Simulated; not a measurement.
# States layer by layer in Na/Ta(110)

The density of states of Na/Ta(110), projected onto the atoms of each layer (PBE, 6 × 6 k-points in the plane). Symbols along the top name the layers, the dashed line is the Fermi level. The brightest or darkest 1 % of values share one colour.

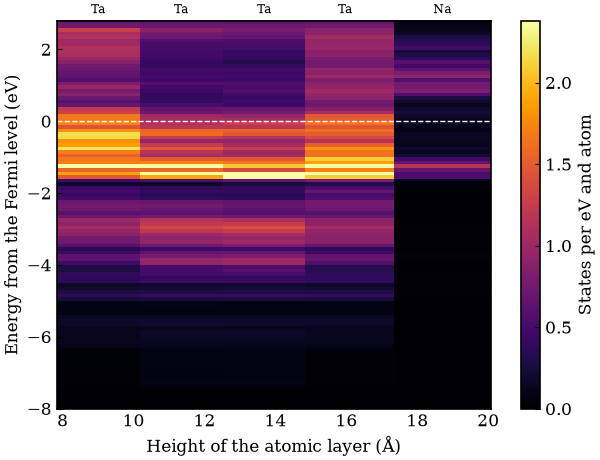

The filled Na states in this window gather around −1.2 eV: 79 % of them lie within 0.75 eV of it. Within 1 eV of the Fermi level the Ta layer at 9.0 Å has the most states, 1.45 per eV and atom, and the Na layer at 18.7 Å (one atom a cell, where full layers have four) the fewest, 0.25. There is one Na atom to 31.0 Å² of surface. Na sits on the upper face alone, in hollows; whether it would rather sit elsewhere isn't told here. The lower face is bare. Only some of the empty bands were computed, so the map stops below the last of them and may lack states near its top. Spin–orbit coupling is left out.

The run (relaxation of atoms and DOS, PBE, NaTa16, 17 atoms, k-mesh 6×6×1, cutoff 420 eV) took 2.2 min on 4 threads of AMD EPYC 9R45 (Zen 5), shared host.
